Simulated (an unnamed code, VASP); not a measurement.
# NaAu14 (Au(110)-(3x1)-Na surface alloy): VASP beside the unnamed code, part 2 of 2

Wanted: the spread between two codes on one cell, functional and k mesh.  The structure shown is the end of the unnamed-code relaxation below.

VASP 6.6.1 and the unnamed code.

So far: The structure; the unnamed code: relaxation, r2SCAN.

## 3. VASP: single point, r2SCAN

Level of this step: r2SCAN; plane waves and PAW (Au, Na_pv) (VASP).

The same cell, functional, mesh and smearing now go to VASP, with its own data sets and cutoff.

Lines of VASP's logs that name or quote its potential files are left out.

The input, INCAR:

```
SYSTEM = NaAu14
PREC = Accurate
ENCUT = 400
EDIFF = 1E-06
NELM = 100
ISMEAR = -1
SIGMA = 0.1
LREAL = .FALSE.
ALGO = Normal
METAGGA = R2SCAN
LASPH = .TRUE.
NBANDS = 99
LORBIT = 11
LWAVE = .FALSE.
LCHARG = .FALSE.
KPAR = 2
NCORE = 2
ISIF = 0
LDIPOL = .TRUE.
IDIPOL = 3
DIPOL = 0.5 0.5 0.487
LVHAR = .TRUE.
```

The input, POSCAR:

```
NaAu14
1.0
    4.0800000000      0.0000000000      0.0000000000
    0.0000000000      8.6549870017      0.0000000000
    0.0000000000      0.0000000000     23.5499913345
Au Na
14 1
Direct
    0.0000000000      0.0000000017      0.3609343154
    0.0000000000      0.3333333317      0.3609343154
    0.0000000000      0.6666666667      0.3609343154
    0.5000000000      0.1666666667      0.4221868999
    0.5000000000      0.5000000017      0.4221868999
    0.5000000000      0.8333333317      0.4221868999
    0.0000000000      0.9975581790      0.4830258598
    0.0000000000      0.3357751544      0.4830258598
    0.0000000000      0.6666666667      0.4918740865
    0.5000000000      0.1666666667      0.5488996043
    0.5000000000      0.5047780310      0.5546001493
    0.5000000000      0.8285553023      0.5546001493
    0.0000000000      0.0026923112      0.6033673129
    0.0000000000      0.3306410221      0.6033673129
    0.0000000000      0.6666666667      0.6306716185
```

The input, KPOINTS:

```
Automatic mesh
0
Gamma
7 4 1
0 0 0
```

PAW data sets: Au and Na_pv (PBE family, release 64).

Run with:

```
> mpirun -np 4 vasp_std
```

Numbers of over 12 decimals in the logs are rounded to 6 here.

Output:

```text
[banner, memory and clock lines left out]
running    4 mpi-ranks, on    1 nodes
 distrk:  each k-point on    2 cores,    2 groups
 distr:  one band on    2 cores,    1 groups

 POSCAR found type information on POSCAR AuNa
 POSCAR found :  2 types and      15 ions
|                                                                             |
|               ----> ADVICE to this user running VASP <----                  |
|                                                                             |
|     You enforced a specific xc type in the INCAR file but a different       |
|     [... a line on the potential file left out ...]
|     I HOPE YOU KNOW WHAT YOU ARE DOING!                                     |
|                                                                             |

 LDA part: xc-table for (None), standard interpolation
 POSCAR, INCAR and KPOINTS ok, starting setup
 FFT: planning ... GRIDC
 FFT: planning ... GRID_SOFT
 FFT: planning ... GRID
 WAVECAR not read
 entering main loop
       N       E                     dE             d eps       ncg     rms          rms(c)
DAV:   1     0.318163597616E+03    0.31816E+03   -0.61035E+04  2472   0.112E+03
DAV:   2    -0.693249561919E+03   -0.10114E+04   -0.94163E+03  2814   0.261E+02
DAV:   3    -0.764476919020E+03   -0.71227E+02   -0.67828E+02  2711   0.702E+01
DAV:   4    -0.766373624523E+03   -0.18967E+01   -0.18849E+01  2858   0.125E+01
DAV:   5    -0.766440225061E+03   -0.66601E-01   -0.66503E-01  2960   0.223E+00    0.275E+01
DAV:   6    -0.709101164342E+03    0.57339E+02   -0.54284E+01  2569   0.292E+01    0.240E+01
DAV:   7    -0.708739129395E+03    0.36203E+00   -0.14109E+00  2535   0.580E+00    0.143E+01
DAV:   8    -0.708792350935E+03   -0.53222E-01   -0.92403E-01  2526   0.646E+00    0.199E+00
DAV:   9    -0.708712053057E+03    0.80298E-01   -0.54882E-01  2551   0.723E+00    0.108E+00
DAV:  10    -0.708679687034E+03    0.32366E-01   -0.80968E-02  2507   0.265E+00    0.498E-01
DAV:  11    -0.708681023347E+03   -0.13363E-02   -0.37126E-02  2557   0.726E-01    0.191E-01
DAV:  12    -0.708682298821E+03   -0.12755E-02   -0.26907E-03  2540   0.175E-01    0.113E-01
DAV:  13    -0.708683923717E+03   -0.16249E-02   -0.17441E-03  2486   0.122E-01    0.904E-02
DAV:  14    -0.708685362649E+03   -0.14389E-02   -0.14359E-03  2420   0.132E-01    0.394E-02
[...]
DAV:  19    -0.708687683679E+03   -0.14990E-03   -0.30803E-05  2408   0.120E-02    0.585E-03
DAV:  20    -0.708687740732E+03   -0.57053E-04   -0.46128E-06  1784   0.699E-03    0.436E-03
DAV:  21    -0.708687826701E+03   -0.85968E-04   -0.10593E-05  2039   0.113E-02    0.116E-03
DAV:  22    -0.708687838741E+03   -0.12041E-04   -0.10147E-06  1690   0.369E-03    0.706E-04
DAV:  23    -0.708687851168E+03   -0.12427E-04   -0.82014E-07  1608   0.303E-03    0.381E-04
DAV:  24    -0.708687856690E+03   -0.55216E-05   -0.46352E-07  1620   0.233E-03    0.280E-04
DAV:  25    -0.708687857942E+03   -0.12518E-05   -0.10647E-07  1548   0.129E-03    0.186E-04
DAV:  26    -0.708687858840E+03   -0.89810E-06   -0.10882E-07  1515   0.130E-03
   1 F= -.70868786E+03 E0= -.70862381E+03  d E =-.128093E+00
```

Parts of OUTCAR (step 3):

```text
ion  position               nearest neighbor table
   1  0.000  0.000  0.361-   7 2.88   2 2.88   4 2.88   4 2.88   3 2.88   6 2.88   6 2.88
   2  0.000  0.333  0.361-   8 2.88   1 2.88   4 2.88   4 2.88   3 2.88   5 2.88   5 2.88
   3  0.000  0.667  0.361-   6 2.88   6 2.88   5 2.88   5 2.88   1 2.88   2 2.88   9 3.08
   4  0.500  0.167  0.422-   2 2.88   2 2.88   1 2.88   1 2.88   5 2.88   6 2.88   8 2.89   8 2.89
                             7 2.89   7 2.89  10 2.98
   5  0.500  0.500  0.422-   8 2.87   8 2.87   6 2.88   3 2.88   3 2.88   4 2.88   2 2.88   2 2.88
                             9 2.99   9 2.99  11 3.12
   6  0.500  0.833  0.422-   7 2.87   7 2.87   5 2.88   3 2.88   3 2.88   4 2.88   1 2.88   1 2.88
                             9 2.99   9 2.99  12 3.12
   7  0.000  0.998  0.483-  13 2.83   6 2.87   6 2.87   9 2.87   1 2.88   4 2.89   4 2.89   8 2.93
                            10 2.95  10 2.95  12 3.02  12 3.02
   8  0.000  0.336  0.483-  14 2.83   5 2.87   5 2.87   9 2.87   2 2.88   4 2.89   4 2.89   7 2.93
                            10 2.95  10 2.95  11 3.02  11 3.02
   9  0.000  0.667  0.492-   7 2.87   8 2.87  12 2.88  12 2.88  11 2.88  11 2.88   6 2.99   6 2.99
                             5 2.99   5 2.99   3 3.08
  10  0.500  0.167  0.549-  14 2.80  14 2.80  13 2.80  13 2.80  11 2.93  12 2.93   8 2.95   8 2.95
                             7 2.95   7 2.95   4 2.98
  11  0.500  0.505  0.555-  14 2.78  14 2.78  12 2.80   9 2.88   9 2.88  10 2.93   8 3.02   8 3.02
                            15 3.06  15 3.06   5 3.12
  12  0.500  0.829  0.555-  13 2.78  13 2.78  11 2.80   9 2.88   9 2.88  10 2.93   7 3.02   7 3.02
                            15 3.06  15 3.06   6 3.12
  13  0.000  0.003  0.603-  12 2.78  12 2.78  10 2.80  10 2.80   7 2.83  14 2.84  15 2.98
  14  0.000  0.331  0.603-  11 2.78  11 2.78  10 2.80  10 2.80   8 2.83  13 2.84  15 2.98
  15  0.000  0.667  0.631-  13 2.98  14 2.98  12 3.06  12 3.06  11 3.06  11 3.06

  LATTYP: Found a simple orthorhombic cell.
 ALAT       =     4.0800000000
 B/A-ratio  =     2.1213203436
 C/A-ratio  =     5.7720566996

 Subroutine GETGRP returns: Found  4 space group operations
 (whereof  2 operations were pure point group operations)

The static configuration has the point symmetry C_1h.
 The point group associated with its full space group is C_2v.

 Found     12 irreducible k-points:

   k-points           NKPTS =     12   k-points in BZ     NKDIM =     12   number of bands    NBANDS=     99

   dimension x,y,z NGX =    28 NGY =   56 NGZ =  160
   dimension x,y,z NGXF=    56 NGYF=  112 NGZF=  320

   ENCUT  =  400.0 eV  29.40 Ry    5.42 a.u.   6.65 14.11 38.40*2*pi/ulx,y,z

   NELECT =     161.0000    total number of electrons

 k-points in reciprocal lattice and weights: Automatic mesh
   0.00000000  0.00000000  0.00000000       0.036
   0.14285714  0.00000000  0.00000000       0.071
   0.28571429  0.00000000  0.00000000       0.071
   0.42857143  0.00000000  0.00000000       0.071
   0.00000000  0.25000000  0.00000000       0.071
   0.14285714  0.25000000  0.00000000       0.143
   0.28571429  0.25000000  0.00000000       0.143
   0.42857143  0.25000000  0.00000000       0.143
   0.00000000  0.50000000  0.00000000       0.036
   0.14285714  0.50000000  0.00000000       0.071
   0.28571429  0.50000000  0.00000000       0.071
   0.42857143  0.50000000  0.00000000       0.071

 dipolmoment           0.000000      0.000000     -0.281317 electrons x Angstroem

 average (electrostatic) potential at core
       1 -78.4917       2 -78.4917       3 -78.4510       4 -79.0613       5 -79.0237
       6 -79.0237       7 -79.0620       8 -79.0620       9 -79.0552      10 -79.1662
      11 -79.0723      12 -79.0723      13 -78.7090      14 -78.7090      15 -55.1751

 E-fermi :  -0.3083

 k-point     1 :       0.0000    0.0000    0.0000
  band No.  band energies     occupation
    ...
     78      -2.0959      2.00000
     79      -1.9755      2.00000
     80      -1.8021      2.00000
     81      -0.4228      1.51731
     82      -0.2809      0.86413
     83       0.2690      0.00620
     84       2.2645      0.00000
     85       2.5120      0.00000
     86       2.5343      0.00000
     87       2.6297      0.00000
    ...

 k-point     2 :       0.1429    0.0000    0.0000
  band No.  band energies     occupation
    ...
     76      -2.2215      2.00000
     77      -2.1881      2.00000
     78      -2.0771      2.00000
     79      -2.0589      2.00000
     80      -1.7015      2.00000
     81      -0.0089      0.09538
     82       0.1687      0.01683
     83       0.4927      0.00066
     84       0.9471      0.00001
     85       2.4334      0.00000
    ...

 k-point     3 :       0.2857    0.0000    0.0000
  band No.  band energies     occupation
    ...
     77      -2.2447      2.00000
     78      -1.6528      2.00000
     79      -1.3017      1.99990
     80      -1.1005      1.99928
     81      -0.9695      1.99732
     82       0.7078      0.00008
     83       0.7815      0.00004
     84       1.1552      0.00000
     85       1.2794      0.00000
     86       1.7777      0.00000
    ...

  energy-cutoff  :      400.00
  volume of cell :      831.61
      direct lattice vectors                 reciprocal lattice vectors
     4.080000000  0.000000000  0.000000000     0.245098039  0.000000000  0.000000000
     0.000000000  8.654987002  0.000000000     0.000000000  0.115540324  0.000000000
     0.000000000  0.000000000 23.549991334     0.000000000  0.000000000  0.042462861

 POSITION                                       TOTAL-FORCE (eV/Angst)
 -----------------------------------------------------------------------------------
      0.00000      0.00000      8.50000         0.000000     -0.037244      0.198833
      0.00000      2.88500      8.50000         0.000000      0.037244      0.198833
      0.00000      5.76999      8.50000         0.000000      0.000000      0.501333
      2.04000      1.44250      9.94250         0.000000      0.000000     -0.405337
      2.04000      4.32749      9.94250         0.000000      0.238527     -0.270760
      2.04000      7.21249      9.94250         0.000000     -0.238527     -0.270760
      0.00000      8.63385     11.37525         0.000000      0.005368      0.003993
      0.00000      2.90613     11.37525         0.000000     -0.005368      0.003993
      0.00000      5.76999     11.58363         0.000000      0.000000     -0.008560
      2.04000      1.44250     12.92658         0.000000      0.000000     -0.004080
      2.04000      4.36885     13.06083         0.000000      0.000285      0.014543
      2.04000      7.17114     13.06083         0.000000     -0.000285      0.014543
      0.00000      0.02330     14.20929         0.000000     -0.010377      0.025133
      0.00000      2.86169     14.20929         0.000000      0.010377      0.025133
      0.00000      5.76999     14.85231         0.000000      0.000000     -0.026839
 -----------------------------------------------------------------------------------
    total drift:                               -0.000000     -0.001014     -0.022500

  FREE ENERGIE OF THE ION-ELECTRON SYSTEM (eV)
  ---------------------------------------------------
  free  energy   TOTEN  =      -708.6878588398 eV

  energy  without entropy=     -708.5597655459  energy(sigma->0) =     -708.62381219

 vacuum level on the upper side and lower side of the slab         3.233         4.674

 total charge
# of ion       s       p       d       tot
------------------------------------------
    1        0.566   0.202   8.824   9.592
    2        0.566   0.202   8.824   9.592
    3        0.561   0.193   8.823   9.577
    4        0.538   0.312   8.787   9.637
    5        0.534   0.301   8.783   9.617
    6        0.534   0.301   8.783   9.617
    7        0.537   0.314   8.813   9.663
    8        0.537   0.314   8.813   9.663
    9        0.550   0.298   8.782   9.629
   10        0.548   0.326   8.777   9.650
   11        0.583   0.301   8.761   9.646
   12        0.583   0.301   8.761   9.646
   13        0.610   0.236   8.815   9.660
   14        0.610   0.236   8.815   9.660
   15        0.061   5.980   0.000   6.042
--------------------------------------------------
tot          7.919   9.815 123.159 140.893

[... 3 further parts left out ...]
```

## 4. Side by side

Known differences besides the PAW data sets themselves: VASP keeps PBE cores, the unnamed code makes them for the functional; the data sets hold 275 valence electrons in the unnamed code (default PAW (the set named soft_2) files) and 161 in VASP; the cutoff is 500 eV in the unnamed code and 400 eV in VASP. Total energies have different zeros and are not compared.

Both answers:

```csv
quantity,unnamed code,VASP,difference
"work function, lower of the two faces (eV)",3.54,3.54,0.00
"work function, higher of the two faces (eV)",4.97,4.98,-0.01
```

Forces on 10 of the 15 atoms, picked by the larger force of the two programs (eV/Å; atoms numbered as in POSCAR):

```csv
atom,"unnamed code x, y, z","VASP x, y, z"
Au1,"0.000, -0.037, 0.218","0.000, -0.037, 0.199"
Au2,"0.000, 0.037, 0.218","0.000, 0.037, 0.199"
Au3,"0.000, 0.000, 0.514","0.000, 0.000, 0.501"
Au4,"0.000, 0.000, -0.402","0.000, 0.000, -0.405"
Au5,"0.000, 0.235, -0.269","0.000, 0.239, -0.271"
Au6,"0.000, -0.235, -0.269","0.000, -0.239, -0.271"
Au12,"0.000, 0.006, 0.004","0.000, 0.000, 0.015"
Au13,"0.000, 0.001, -0.002","0.000, -0.010, 0.025"
Au14,"0.000, -0.001, -0.002","0.000, 0.010, 0.025"
Na15,"0.000, 0.000, -0.001","0.000, 0.000, -0.027"
```

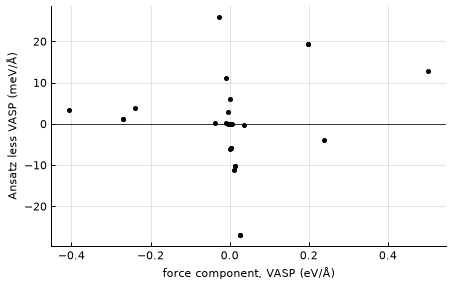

Difference of the force components against their size.

The forces differ by 9.1 meV/Å r.m.s., which is 7.0 % of the r.m.s. force of 0.13 eV/Å (both taken over all components).

## 5. Results

| Quantity | Value |
| --- | --- |
| r.m.s. force difference (single point, r2SCAN) | 9.1 meV/Å |

What this shows: The r.m.s. force difference is 9.1 meV/Å (single point, r2SCAN), within the 12 meV/Å picked in this series as the mark of a large difference. How closely two codes agree says nothing of how well the functional describes the real material.

[Lines on the potential files, build, host, timing and source positions are cut from VASP's logs without a mark.]

[Logs are printed without paths, hosts, clocks, repeated set-up lines and the standing remarks that a program may print on its own settings, such as how far it seeks lower states.]

[Hosts, paths, dates, database ids (printed as entryN), source tags and the programs' standing remarks are cut or masked in the printed files.]
